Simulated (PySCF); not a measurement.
**C4H9F3N2Si: density, localisation and related maps**

```xyz
19

C    -0.3884   -1.9636    0.0290
C    -0.5416   -0.4780    0.0021
C    -1.7490    0.0528    0.1612
C    -2.0263    1.5144    0.1697
F    -3.3289    1.7739    0.3755
F    -1.7084    2.1335   -0.9874
F    -1.3624    2.1844    1.1369
Si    1.0803    0.5206   -0.1922
N     1.9098   -0.3628   -1.4239
N     2.1177    0.4157    1.1789
H    -1.3483   -2.4721    0.0945
H     0.2216   -2.2465    0.8853
H     0.1390   -2.2932   -0.8629
H    -2.6400   -0.5473    0.2976
H     0.8557    1.9455   -0.4030
H     2.8827   -0.1368   -1.5541
H     1.4643   -0.4386   -2.3246
H     1.8325    0.8635    2.0332
H     2.5802   -0.4562    1.3767
```

Geometry: GFN2-xTB.

Theory: PySCF 2.14.0, PBE0/pcSseg-1, SCF density, gas phase, non-relativistic.

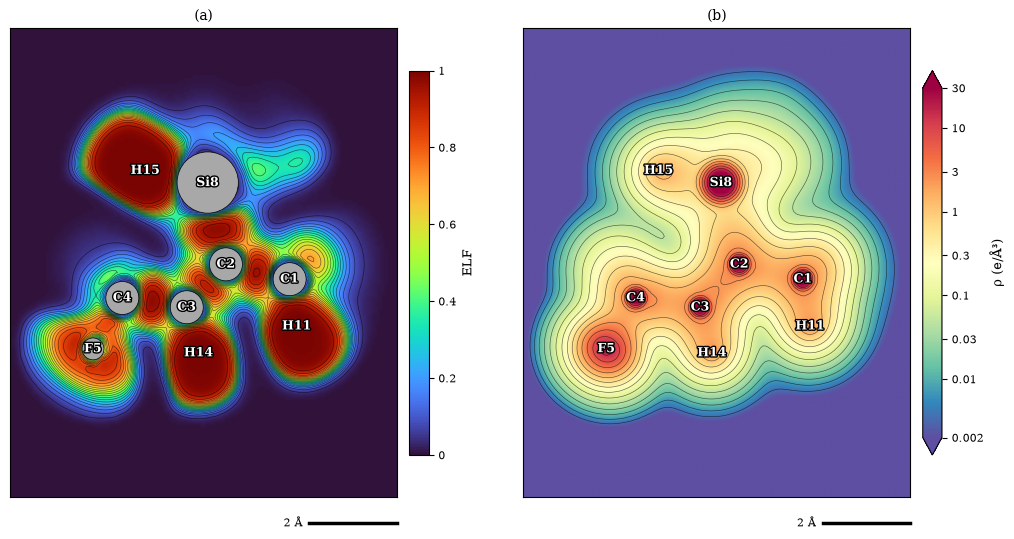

Figure 1. (a) electron localisation function; (b) electron density on the plane of atoms C1, C2 and Si8. Grey discs cover the atomic cores in the ELF map.

What do the fields say about this system?

The plane passes through C, F, Si and H nuclei.
C–C (1.33 Å): the density is about 2.3 e/Å³ at the midpoint; the ELF peaks at about 0.90 between the atoms (a short, multiple covalent bond).
C–F (1.34 Å): ρ at the midpoint is about 2.3 e/Å³; the ELF peaks at about 0.85 between the atoms (a polar covalent bond).
C–Si (1.91 Å): the density is about 0.91 e/Å³ at the midpoint; the ELF peaks at about 1 between the atoms; a covalent bond.
C–C (1.49 Å): ρ is about 1.9 e/Å³ halfway; the ELF peaks at about 1 between the atoms; localised, covalent bonding.
C–H (1.08 Å): ρ at the midpoint is about 2 e/Å³; the ELF climbs to about 1 towards the hydrogen, as it does in any bond to H; an ordinary covalent bond to hydrogen.
The ELF also peaks beside F5, away from the bonds: lone-pair regions.

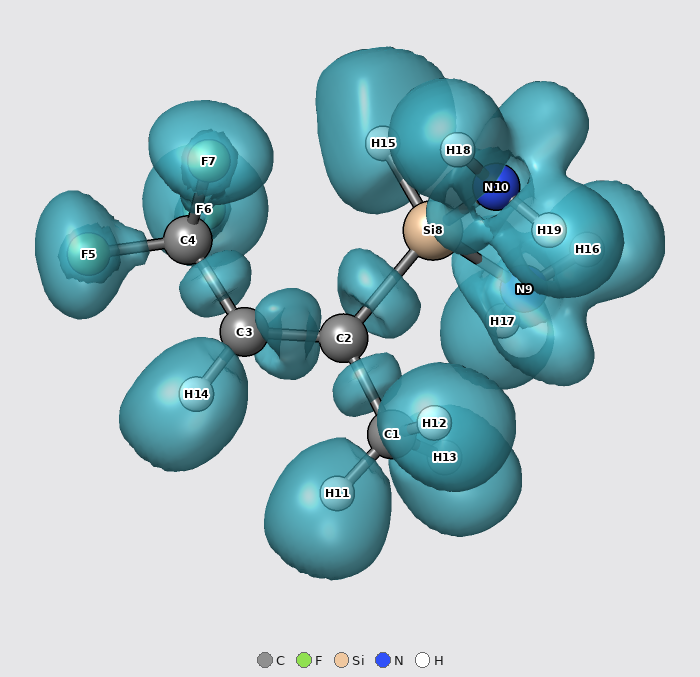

Figure 2. Isosurface of the ELF at 0.75 (cyan), seen across its widest extent. Core shells and regions of very low density are left out.

Where are the electrons localised?

At this value the surface marks out three regions between bonded C–C atoms (shared pairs), one region between bonded C–Si atoms (shared pairs), five regions around hydrogen nuclei, three regions on F in which the atom's valence shell and bonds are merged and two joined regions spread over several atoms (H, N), in which their bonds and any lone pairs are merged.

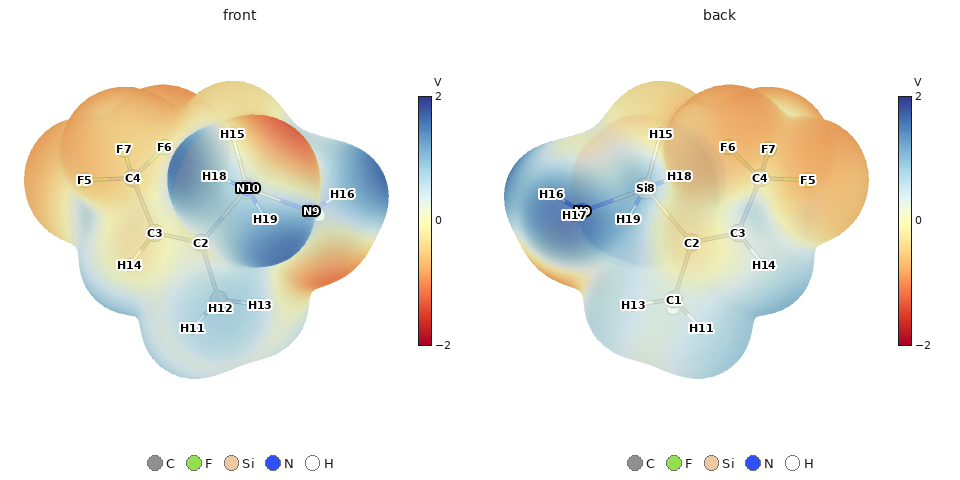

Figure 3. The molecular electrostatic potential painted on the density surface at 0.002 e/bohr³, seen from the front and from behind; the colour scale runs from red (negative) to blue (positive).

Describe the electrostatic potential map.

The most negative region (about −1.3 V) lies over N10, the most positive (about +1.7 V) over H16, H17 and H19. N10 is a likely acceptor of a hydrogen bond.

The PBE0/pcSseg-1 NMR shielding run behind this (19 atoms in its input) took 1.7 min of wall time on one thread of Arm Neoverse N1, with a peak memory of 0.98 GiB. The host was shared, so the time is rough.
